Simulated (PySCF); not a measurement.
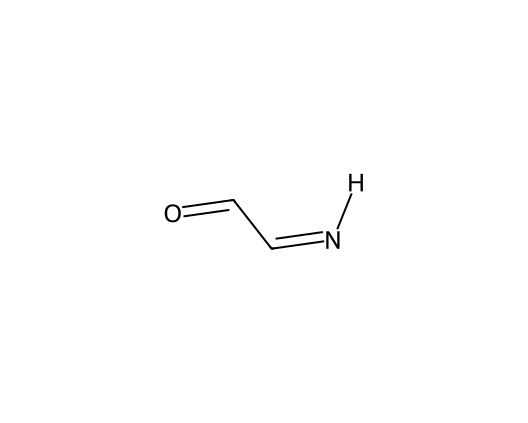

Source: calculation with PySCF.

A structural formula.

Question: Give its SMILES.

Answer: [H]/N=C\C=O

Question: What is the molecular formula?

Answer: C2H3NO.

Question: An optimisation with PBE0-D3(BJ)/def2-SVP gave a structure of which point group?

Answer: Cs. Other conformers may differ.

Time and hardware: the PBE0-D3(BJ)/def2-SVP geometry optimisation behind this (7 atoms in its input) took 5.5 s on one thread (processor not recorded).
